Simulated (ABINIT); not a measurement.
Positron calculation, with input and output: B2P (part 1 of 2)

- system: B2P (R-3m, 3 atoms in the cell)
- method: Kohn-Sham DFT of a periodic cell, LDA, JTH PAW LDA v2.0, no spin polarisation (ABINIT 10.8.3)

The structure was built on a prototype by a generator; it need not be a known phase.

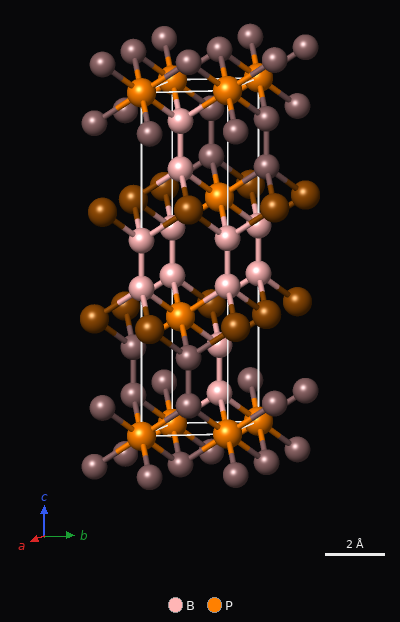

Figure 1. The structure as given in the input (ball-and-stick view of the cell 3 times as large as that of the calculation, set on its symmetry axes, seen slightly off an axis; neighbours outside the cell are drawn fainter). An atom can appear more than once, as a periodic image. Near neighbours in the periodic cell (some may lie outside the picture): B has 1 B at 1.65 Å and 3 P at 2.06 Å; P has 6 B at 2.06 Å.

## Summary

| quantity | value |
| --- | --- |
| outcome | converged |
| space group (tolerance 0.01 Å) | R-3m (166) |
| electrons treated | 11 |
| free energy | −337.2502 eV |
| positron lifetime (one of the program's estimates) | 156.8 ps |
| Fermi energy | 8.313 eV |
| gap on the k-point mesh | none (metallic) |
| pressure | 0.00 GPa |
| largest force (length of the vector) | 0.025 eV/Å |
| hardware | 1 thread of AMD EPYC (Zen 5), 32 GiB of memory available, shared host |
| wall time | 10 s |
| peak memory | 0.1 GiB |

## Notes

Points of doubt noted for this run: PAW basis incomplete for positron.

## Input file
```
# Datasets
ndtset 2

# Pseudopotentials
pp_dirpath "./"
pseudos "B.LDA_PW-JTH.xml, P.LDA_PW-JTH.xml"

# Structure
acell 8.1050318382 8.1050318382 8.1050305717
rprim
     0.3449803126     0.1991745418     0.9172339319
    -0.3449803126     0.1991745418     0.9172339319
     0.0000000000    -0.3983488219     0.9172340029
ntypat 2
znucl 5 15
natom 3
typat 1 1 2
chkprim 0
chksymtnons 0
tolsym 1.0e-6
xred
   0.4302445200   0.4302445200   0.4302445800
   0.5697554800   0.5697554800   0.5697554200
            0.0            0.0            0.0

# Plane-wave basis
ecut 20.0
pawecutdg 40.0
pawovlp 30
ecutsm 0.5

# Exchange and correlation
ixc 7

# SCF cycle
nstep 80

# Output
iomode 3
prteig 0
prtebands 0
prtwf 0

# Dataset 1: electrons
kptopt1 1
ngkpt1 7 7 7
nshiftk1 1
shiftk1 0.0 0.0 0.0
nband1 10
occopt1 3
tsmear1 0.05 eV
tolvrs1 1.0e-10
prtden1 1

# Dataset 2: positron in the electrons' density
positron2 1
ixcpositron2 11
getden2 1
kptopt2 0
nkpt2 1
kpt2 0.0 0.0 0.0
nband2 1
occopt2 2
occ2 1.0
posocc2 1.0
toldfe2 1.0e-7
nline2 10
nnsclo2 2
optforces2 0
optstress2 0
prtden2 0
```

Launched with:
```bash
abinit run.abi > log 2>&1
```

## Log
```
.Version 10.8.3 of ABINIT
 DATASET    1 : space group R-3 m (#166); Bravais hR (rhombohedral)
================================================================================
 Values of the parameters that define the memory need for DATASET  1.
     intxc =       0    ionmov =       0      iscf =      17    lmnmax =       8
     lnmax =       4     mgfft =      36  mpssoang =       2    mqgrid =    3001
     natom =       3  nloc_mem =       2    nspden =       1   nspinor =       1
    nsppol =       1      nsym =      12    n1xccc =       1    ntypat =       2
    occopt =       3   xclevel =       1
       mpw =         876          nfft =       46656          nkpt =          44
 PAW method is used; the additional fine FFT grid is defined by:
   mgfftf=        48    nfftf =    110592
================================================================================
================================================================================

 DATASET    2 : space group R-3 m (#166); Bravais hR (rhombohedral)
================================================================================
 Values of the parameters that define the memory need for DATASET  2.
     intxc =       0    ionmov =       0      iscf =      17    lmnmax =       8
     lnmax =       4     mgfft =      36  mpssoang =       2    mqgrid =    3001
     natom =       3  nloc_mem =       2    nspden =       1   nspinor =       1
    nsppol =       1      nsym =      12    n1xccc =       1    ntypat =       2
    occopt =       2   xclevel =       1
       mpw =         425          nfft =       46656          nkpt =           1
 PAW method is used; the additional fine FFT grid is defined by:
   mgfftf=        48    nfftf =    110592
================================================================================
================================================================================

--------------------------------------------------------------------------------
------------- Echo of variables that govern the present computation ------------
--------------------------------------------------------------------------------
 -outvars: echo values of preprocessed input variables --------
            acell      8.1050314160E+00  8.1050314160E+00  8.1050314160E+00 Bohr
              amu      1.08110000E+01  3.09737620E+01
          chkprim           0
      chksymtnons           0
             ecut      2.00000000E+01 Hartree
           ecutsm      5.00000000E-01 Hartree
           getden1          0
           getden2          1
              ixc           7
      ixcpositron1          1
      ixcpositron2         11
           jdtset        1    2
           kptopt1          1
           kptopt2          0
         kptrlatt        7    0    0      0    7    0      0    0    7
          kptrlen1     3.91450657E+01
          kptrlen2     3.00000000E+01
            natom           3
            nband1         10
            nband2          1
           ndtset           2
            ngfft          36      36      36
          ngfftdg          48      48      48
             nkpt1         44
             nkpt2          1
            nline1          4
            nline2         10
           nnsclo1          0
           nnsclo2          2
            nstep          80
             nsym          12
           ntypat           2
           occopt1          3
           occopt2          2
        optforces1          2
        optforces2          0
        optstress1          1
        optstress2          0
        pawecutdg      4.00000000E+01 Hartree
          pawovlp      3.0000000000E+01
         positron1          0
         positron2          1
           prtden1          1
           prtden2          0
        prtebands           0
           prteig           0
            prtwf           0
            rprim      3.4498031215E-01  1.9917454154E-01  9.1723393212E-01
                      -3.4498027532E-01  1.9917460533E-01  9.1723393212E-01
                      -3.6829339021E-08 -3.9834882293E-01  9.1723400246E-01
           shiftk1     0.00000000E+00  0.00000000E+00  0.00000000E+00
           shiftk2     5.00000000E-01  5.00000000E-01  5.00000000E-01
          spgroup         166
           toldfe1     0.00000000E+00 Hartree
           toldfe2     1.00000000E-07 Hartree
           tolsym      1.00000000E-06
           tolvrs1     1.00000000E-10
           tolvrs2     0.00000000E+00
           tsmear1     1.83746611E-03 Hartree
           tsmear2     1.00000000E-02 Hartree
            typat      1  1  2
           useylm           1
           xangst      1.9944407422E-17  5.9778407138E-07  5.0777648077E+00
                       3.5822002900E-16  7.9162129208E-07  6.7242787643E+00
                       0.0000000000E+00  0.0000000000E+00  0.0000000000E+00
            xcart      3.7689467770E-17  1.1296481773E-06  9.5955848183E+00
                       6.7693774763E-16  1.4959474375E-06  1.2707045259E+01
                       0.0000000000E+00  0.0000000000E+00  0.0000000000E+00
             xred      4.3024454000E-01  4.3024454000E-01  4.3024454000E-01
                       5.6975546000E-01  5.6975546000E-01  5.6975546000E-01
                       0.0000000000E+00  0.0000000000E+00  0.0000000000E+00
            znucl        5.00000   15.00000

================================================================================

 chkinp: Checking input parameters for consistency, jdtset=   1.

 chkinp: Checking input parameters for consistency, jdtset=   2.

================================================================================
== DATASET  1 ==================================================================

--- !DatasetInfo
iteration_state: {dtset: 1, }
dimensions: {natom: 3, nkpt: 44, mband: 10, nsppol: 1, nspinor: 1, nspden: 1, mpw: 876, }
cutoff_energies: {ecut:  20.0, pawecutdg:  40.0, }
electrons: {nelect:   1.10000000E+01, charge:   0.00000000E+00, occopt:   3.00000000E+00, tsmear:   1.83746611E-03, }
meta: {optdriver: 0, ionmov: 0, optcell: 0, iscf: 17, paral_kgb: 0, }
...

 Exchange-correlation functional for the present dataset will be:
  LDA: Perdew-Wang 92 LSD fit to Ceperley-Alder data - ixc=7
  J.P.Perdew and Y.Wang, PRB 45, 13244 (1992)

 Real(R)+Recip(G) space primitive vectors, cartesian coordinates (Bohr,Bohr^-1):
 R(1)=  2.7960763  1.6143159  7.4342098  G(1)=  0.1788220  0.1032429  0.0448377
 R(2)= -2.7960760  1.6143164  7.4342098  G(2)= -0.1788220  0.1032430  0.0448377
 R(3)= -0.0000003 -3.2286297  7.4342104  G(3)= -0.0000000 -0.2064859  0.0448378
 Unit cell volume ucvol=  2.0133692E+02 bohr^3
 Angles (23,13,12)=  4.03611857E+01  4.03611857E+01  4.03611857E+01 degrees

 Coarse grid specifications (used for wave-functions):

 getcut: wavevector=  0.0000  0.0000  0.0000  ngfft=  36  36  36
         ecut(hartree)=     20.000   => boxcut(ratio)=   2.20723

 getcut : COMMENT -
  Note that boxcut > 2.2 ; recall that boxcut=Gcut(box)/Gcut(sphere) = 2
  is sufficient for exact treatment of convolution.
  Such a large boxcut is a waste : you could raise ecut
  e.g. ecut=   24.359376 Hartrees makes boxcut=2

 Fine grid specifications (used for densities):

 getcut: wavevector=  0.0000  0.0000  0.0000  ngfft=  48  48  48
         ecut(hartree)=     40.000   => boxcut(ratio)=   2.08063

--- Pseudopotential description ------------------------------------------------
- pspini: atom type   1  psp file is ./B.LDA_PW-JTH.xml
 Pseudopotential format is: paw10
 basis_size (lnmax)=  4 (lmn_size=  8), orbitals=   0   0   1   1
 Spheres core radius: rc_sph= 1.70616958
 Shapefunction is SIN type: shapef(r)=[sin(pi*r/rshp)/(pi*r/rshp)]**2
 Radius for shape functions =  1.40269776
 Compensation charge density is not taken into account in XC energy/potential

- pspini: atom type   2  psp file is ./P.LDA_PW-JTH.xml
 Pseudopotential format is: paw10
 basis_size (lnmax)=  4 (lmn_size=  8), orbitals=   0   0   1   1
 Spheres core radius: rc_sph= 1.60765221
 Shapefunction is SIN type: shapef(r)=[sin(pi*r/rshp)/(pi*r/rshp)]**2
 Radius for shape functions =  1.60765221
 Compensation charge density is not taken into account in XC energy/potential

   8.82597133E+01                                ecore*ucvol(ha*bohr**3)
--------------------------------------------------------------------------------

================================================================================

--- !BeginCycle
iteration_state: {dtset: 1, }
solver: {iscf: 17, nstep: 80, nline: 4, wfoptalg: 10, }
tolerances: {tolvrs: 1.00E-10, }
...

     iter   Etot(hartree)      deltaE(h)  residm     nres2
 ETOT  1  -12.388014886413    -1.239E+01 7.602E-02 1.458E+01
 ETOT  2  -12.395803131718    -7.788E-03 1.019E-02 1.255E+00
 ETOT  3  -12.393782873620     2.020E-03 3.013E-03 5.920E-02
 ETOT  4  -12.393715959365     6.691E-05 1.217E-03 5.447E-03
 ETOT  5  -12.393716147331    -1.880E-07 4.978E-04 4.023E-04
 ETOT  6  -12.393715224577     9.228E-07 2.241E-04 1.396E-05
 ETOT  7  -12.393715235088    -1.051E-08 2.251E-04 2.786E-07
 ETOT  8  -12.393715235102    -1.427E-11 1.114E-04 7.384E-08
 ETOT  9  -12.393715234971     1.311E-10 7.969E-05 3.197E-09
 ETOT 10  -12.393715234969     2.178E-12 4.942E-05 3.793E-10
 ETOT 11  -12.393715234969     1.901E-13 2.577E-05 2.637E-12

 At SCF step   11       nres2   =  2.64E-12 < tolvrs=  1.00E-10 =>converged.

 Cartesian components of stress tensor (hartree/bohr^3)
  sigma(1 1)=  2.65356550E-05  sigma(3 2)= -9.39994491E-12
  sigma(2 2)=  2.65356550E-05  sigma(3 1)=  0.00000000E+00
  sigma(3 3)= -5.33104213E-05  sigma(2 1)=  0.00000000E+00

--- !ResultsGS
iteration_state: {dtset: 1, }
comment   : Summary of ground state results
lattice_vectors:
- [  2.7960763,   1.6143159,   7.4342098, ]
- [ -2.7960760,   1.6143164,   7.4342098, ]
- [ -0.0000003,  -3.2286297,   7.4342104, ]
lattice_lengths: [   8.10503,    8.10503,    8.10503, ]
lattice_angles: [ 40.361,  40.361,  40.361, ] # degrees, (23, 13, 12)
lattice_volume:   2.0133692E+02
convergence: {deltae:  1.901E-13, res2:  2.637E-12, residm:  2.577E-05, diffor: null, }
etotal    :  -1.23937152E+01
entropy   :   0.00000000E+00
fermie    :   3.05479939E-01
cartesian_stress_tensor: # hartree/bohr^3
- [  2.65356550E-05,   0.00000000E+00,   0.00000000E+00, ]
- [  0.00000000E+00,   2.65356550E-05,  -9.39994491E-12, ]
- [  0.00000000E+00,  -9.39994491E-12,  -5.33104213E-05, ]
pressure_GPa:   2.3450E-03
xred      :
- [  4.3024E-01,   4.3024E-01,   4.3024E-01,  B]
- [  5.6976E-01,   5.6976E-01,   5.6976E-01,  B]
- [  0.0000E+00,   0.0000E+00,   0.0000E+00,  P]
cartesian_forces: # hartree/bohr
- [ -1.91968412E-19,   5.69055707E-11,   4.83373710E-04, ]
- [  1.91968412E-19,  -5.69055707E-11,  -4.83373710E-04, ]
- [ -0.00000000E+00,  -0.00000000E+00,  -0.00000000E+00, ]
force_length_stats: {min:   0.00000000E+00, max:   4.83373710E-04, mean:   3.22249140E-04, }
...

 Integrated electronic density in atomic spheres:
```
